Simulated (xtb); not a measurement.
# Run report: SiSbH3Cl, geometry relaxation (part 1 of 3)

The run: geometry relaxation of SiSbH3Cl, multiplicity 2. Method and program: GFN1-xTB (xtb 6.7.1).

The geometry comes from this level: GFN2-xTB.

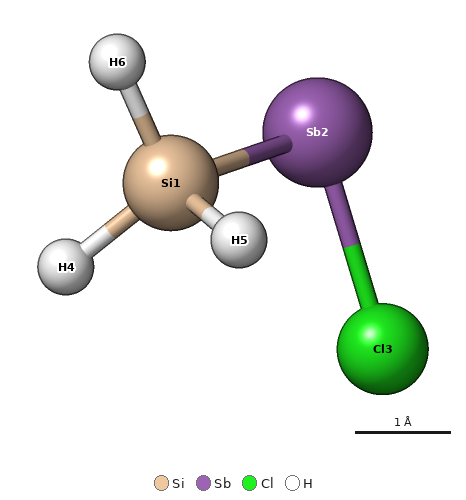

Fig. 1: The starting structure (ball-and-stick view, seen at a tilt; atoms are numbered from 1 in the order of the input). Sticks mark near contacts. Bond lengths as drawn: Cl–Sb 2.39 Å, H–Si 1.46 Å and Sb–Si 2.58 Å.

### Summary

- outcome: converged
- electrons treated: 19
- total energy: −10.246024 hartree
- dispersion energy: −0.002329 hartree
- basis functions: 36
- zero-point energy: 0.024522 hartree
- dipole moment: 4.66 D
- wavenumbers, lowest and highest: 61 and 2138 cm⁻¹
- hardware: 1 thread of Intel Xeon @ 2.50GHz (Skylake/Cascade Lake), 160 GiB of memory available, shared host
- peak memory: 0.072 GiB

### The input (start.xyz)
```
6

Si    -0.52748     0.44963    -0.20782
Sb     1.83634     0.14416     0.77196
Cl     1.68482    -2.23663     0.63574
H     -0.63237    -0.02230    -1.58699
H     -1.55575    -0.22007     0.58421
H     -0.80557     1.88520    -0.19710
```

Command:
```bash
xtb start.xyz --ohess tight --uhf 1 --gfn 1 --parallel 1 > run.log
```

### What the program printed
```
* xtb version 6.7.1
   ID    Z sym.   atoms
    1   14 Si     1
    2   51 Sb     2
    3   17 Cl     3
    4    1 H      4-6

           -------------------------------------------------
          |                Calculation Setup                |
           -------------------------------------------------

          program call               : xtb start.xyz --ohess tight --uhf 1 --gfn 1 --parallel 1
          coordinate file            : start.xyz
          omp threads                :                     1

           -------------------------------------------------
          |                 G F N 1 - x T B                 |
           -------------------------------------------------

      * Hamiltonian:
        H0-scaling (s, p, d)           1.850000    2.250000    2.000000
        zeta-weighting                 0.000000
      * Dispersion:
        s8                             2.400000
        a1                             0.630000
        a2                             5.000000
        s9                             0.000000
      * Repulsion:
        kExp                           1.500000
        rExp                           1.000000
      * Coulomb:
        alpha                          2.000000
        third order                    atomic
        anisotropic                    false
      * Halogen bond correction:
        rad-scale                      1.300000
        damping                        0.440000

          ...................................................
          :                      SETUP                      :
          :.................................................:
          :  # basis functions                  36          :
          :  # atomic orbitals                  33          :
          :  # shells                           15          :
          :  # electrons                        19          :
          :  # halogen bonds                     0          :
          :  max. iterations                   250          :
          :  Hamiltonian                  GFN1-xTB          :
          :  restarted?                      false          :
          :  GBSA solvation                  false          :
          :  PC potential                    false          :
          :  electronic temp.          300.0000000     K    :
          :  accuracy                    1.0000000          :
          :  -> integral cutoff          0.2500000E+02      :
          :  -> integral neglect         0.1000000E-07      :
          :  -> SCF convergence          0.1000000E-05 Eh   :
          :  -> wf. convergence          0.2000000E-04 e    :
          :  Broyden damping             0.4000000          :
          :  net charge                          0          :
          :  unpaired electrons                  1          :
          ...................................................

 iter      E             dE          RMSdq      gap      omega  full diag
   1    -10.2552338 -0.102552E+02  0.447E+00    2.41       0.0  T
   2    -10.2631231 -0.788926E-02  0.232E+00    2.72       1.0  T
   3    -10.2576923  0.543082E-02  0.199E+00    2.35       1.0  T
   4    -10.2748861 -0.171938E-01  0.326E-01    2.53       1.0  T
   5    -10.2751162 -0.230139E-03  0.554E-02    2.55       1.0  T
   6    -10.2751226 -0.634519E-05  0.142E-02    2.55       2.9  T
   7    -10.2751226  0.289188E-07  0.596E-03    2.55       6.8  T
   8    -10.2751227 -0.131276E-06  0.235E-04    2.55     174.1  T
   9    -10.2751227 -0.127361E-09  0.631E-05    2.55     647.0  T
  10    -10.2751227  0.585665E-11  0.554E-05    2.55     737.2  T

   *** convergence criteria satisfied after 10 iterations ***

         #    Occupation            Energy/Eh            Energy/eV
      -------------------------------------------------------------
         1        2.0000           -0.9017337             -24.5374
       ...           ...                  ...                  ...
         4        2.0000           -0.4923033             -13.3963
         5        2.0000           -0.4814341             -13.1005
         6        2.0000           -0.4809571             -13.0875
         7        2.0000           -0.4776334             -12.9971
         8        2.0000           -0.4771502             -12.9839
         9        2.0000           -0.4033941             -10.9769
        10        1.0000           -0.3566195              -9.7041 (HOMO)
        11                         -0.2628166              -7.1516 (LUMO)
        12                         -0.2152271              -5.8566
        13                         -0.2078518              -5.6559
        14                         -0.1921196              -5.2278
        15                         -0.1412534              -3.8437
       ...                                ...                  ...
        33                          1.4724669              40.0679
      -------------------------------------------------------------
                  HL-Gap            0.0938030 Eh            2.5525 eV
             Fermi-level           -0.3448624 Eh           -9.3842 eV

 SCC (total)                   0 d,  0 h,  0 min,  0.010 sec
 SCC setup                      ...        0 min,  0.000 sec (  1.135%)
 Dispersion                     ...        0 min,  0.000 sec (  0.368%)
 classical contributions        ...        0 min,  0.000 sec (  0.174%)
 integral evaluation            ...        0 min,  0.002 sec ( 24.182%)
 iterations                     ...        0 min,  0.003 sec ( 32.528%)
 molecular gradient             ...        0 min,  0.004 sec ( 39.428%)
 printout                       ...        0 min,  0.000 sec (  2.057%)

         :::::::::::::::::::::::::::::::::::::::::::::::::::::
         ::                     SUMMARY                     ::
         :::::::::::::::::::::::::::::::::::::::::::::::::::::
         :: total energy             -10.242792283403 Eh    ::
         :: gradient norm              0.027375131058 Eh/a0 ::
         :: HOMO-LUMO gap              2.552508759070 eV    ::
         ::.................................................::
         :: SCC energy               -10.275122686556 Eh    ::
         :: -> electrostatic           0.012663945434 Eh    ::
         :: repulsion energy           0.034637351969 Eh    ::
         :: dispersion energy         -0.002306948815 Eh    ::
         :: halogen bond corr.         0.000000000000 Eh    ::
         :: add. restraining           0.000000000000 Eh    ::
         :: total charge               0.000000000000 e     ::
         :::::::::::::::::::::::::::::::::::::::::::::::::::::

      -----------------------------------------------------------
     |                   =====================                   |
     |                        A N C O P T                        |
     |                   =====================                   |
     |               Approximate Normal Coordinate               |
     |                Rational Function Optimizer                |
      -----------------------------------------------------------
      -----------------------------------------------------------
     |                   =====================                   |
     |                        A N C O P T                        |
     |                   =====================                   |
     |               Approximate Normal Coordinate               |
     |                Rational Function Optimizer                |
      -----------------------------------------------------------

          ...................................................
          :                      SETUP                      :
          :.................................................:
          :   optimization level             tight          :
          :   max. optcycles                   200          :
          :   ANC micro-cycles                  20          :
          :   degrees of freedom                12          :
          :.................................................:
          :   RF solver                   davidson          :
          :   write xtbopt.log                true          :
          :   linear?                        false          :
          :   energy convergence         0.1000000E-05 Eh   :
          :   grad. convergence          0.8000000E-03 Eh/α :
          :   maxmium RF displ.          1.0000000          :
          :   Hlow (freq-cutoff)         0.1000000E-01      :
          :   Hmax (freq-cutoff)         5.0000000          :
          :   S6 in model hess.         20.0000000          :
          ...................................................

generating ANC from exact Hessian ...
Using Lindh-Hessian (1995)
 Shifting diagonal of input Hessian by    1.0388458254266422E-002
 Lowest  eigenvalues of input Hessian
    0.010000    0.000000    0.000000    0.000000    0.000000    0.000000
    0.000000    0.010951    0.011635    0.011678    0.023235    0.033514
    0.033659    0.046817    0.079838    0.361616    0.589092    0.592128
 Highest eigenvalues
    0.033659    0.046817    0.079838    0.361616    0.589092    0.592128

........................................................................
.............................. CYCLE    1 ..............................
........................................................................

 iter      E             dE          RMSdq      gap      omega  full diag
   1    -10.2751227 -0.102751E+02  0.223E-06    2.55       0.0  T
   2    -10.2751227 -0.710543E-14  0.884E-07    2.55   46199.1  T
   3    -10.2751227 -0.355271E-14  0.791E-07    2.55   51641.8  T
     SCC iter.                  ...        0 min,  0.001 sec
     gradient                   ...        0 min,  0.004 sec
 * total energy  :   -10.2427923 Eh     change       -0.1140954E-10 Eh
   gradient norm :     0.0273745 Eh/α   predicted     0.0000000E+00 (-100.00%)
   displ. norm   :     0.4407048 α      lambda       -0.1098897E-01
   maximum displ.:     0.3841323 α      in ANC's #8, #5, #9, ...

........................................................................
.............................. CYCLE    2 ..............................
........................................................................

 iter      E             dE          RMSdq      gap      omega  full diag
   1    -10.2820681 -0.102821E+02  0.579E-01    2.73       0.0  T
   2    -10.2832617 -0.119365E-02  0.342E-01    2.82       1.0  T
   3    -10.2838196 -0.557849E-03  0.177E-01    2.75       1.0  T
   4    -10.2839799 -0.160360E-03  0.604E-02    2.77       1.0  T
   5    -10.2839822 -0.227792E-05  0.122E-02    2.77       3.4  T
   6    -10.2839827 -0.527059E-06  0.121E-03    2.77      33.7  T
   7    -10.2839828 -0.555978E-09  0.248E-04    2.77     164.3  T
   8    -10.2839828 -0.207773E-09  0.205E-05    2.77    1987.5  T
   9    -10.2839828 -0.145661E-11  0.179E-06    2.77   22848.2  T
     SCC iter.                  ...        0 min,  0.002 sec
     gradient                   ...        0 min,  0.004 sec
 * total energy  :   -10.2387747 Eh     change        0.4017606E-02 Eh
   gradient norm :     0.0776999 Eh/α   predicted    -0.6561624E-02 (-263.32%)
   displ. norm   :     0.3130707 α      lambda       -0.1899456E-01
   maximum displ.:     0.2406792 α      in ANC's #5, #8, #9, ...

........................................................................
.............................. CYCLE    3 ..............................
........................................................................

 iter      E             dE          RMSdq      gap      omega  full diag
   1    -10.2763796 -0.102764E+02  0.260E-01    2.75       0.0  T
   2    -10.2764424 -0.628387E-04  0.151E-01    2.74       1.0  T
   3    -10.2763971  0.453548E-04  0.849E-02    2.76       1.0  T
   4    -10.2764548 -0.576948E-04  0.225E-02    2.74       1.8  T
   5    -10.2764552 -0.466359E-06  0.216E-03    2.75      18.9  T
   6    -10.2764552 -0.187534E-07  0.394E-04    2.75     103.6  T
   7    -10.2764552 -0.191802E-09  0.548E-05    2.75     744.5  T
   8    -10.2764552 -0.279599E-11  0.605E-06    2.75    6752.5  T
     SCC iter.                  ...        0 min,  0.002 sec
     gradient                   ...        0 min,  0.004 sec
 * total energy  :   -10.2446179 Eh     change       -0.5843224E-02 Eh
   gradient norm :     0.0175821 Eh/α   predicted    -0.1042814E-01 (  78.47%)
   displ. norm   :     0.3703713 α      lambda       -0.4906118E-02
   maximum displ.:     0.3259538 α      in ANC's #5, #9, #8, ...

........................................................................
.............................. CYCLE    4 ..............................
........................................................................

 iter      E             dE          RMSdq      gap      omega  full diag
   1    -10.2773185 -0.102773E+02  0.366E-01    2.34       0.0  T
   2    -10.2779512 -0.632627E-03  0.123E-01    2.34       1.0  T
   3    -10.2779468  0.434992E-05  0.115E-01    2.37       1.0  T
   4    -10.2780236 -0.767795E-04  0.383E-02    2.36       1.1  T
   5    -10.2780243 -0.756614E-06  0.125E-02    2.36       3.3  T
   6    -10.2780249 -0.515933E-06  0.662E-04    2.35      61.7  T
   7    -10.2780249 -0.103501E-09  0.186E-04    2.35     219.2  T
   8    -10.2780249 -0.174705E-10  0.875E-06    2.35    4667.7  T
     SCC iter.                  ...        0 min,  0.002 sec
     gradient                   ...        0 min,  0.004 sec
 * total energy  :   -10.2435979 Eh     change        0.1019973E-02 Eh
   gradient norm :     0.0284372 Eh/α   predicted    -0.2789555E-02 (-373.49%)
   displ. norm   :     0.1703792 α      lambda       -0.4189317E-02
   maximum displ.:     0.1215991 α      in ANC's #9, #5, #8, ...

........................................................................
.............................. CYCLE    5 ..............................
........................................................................
```

Cost: the xtb run behind this (6 atoms in its input) needed 0.45 s of wall time on one thread of Intel Xeon Platinum 8259CL (Skylake/Cascade Lake). The machine was shared with other jobs.
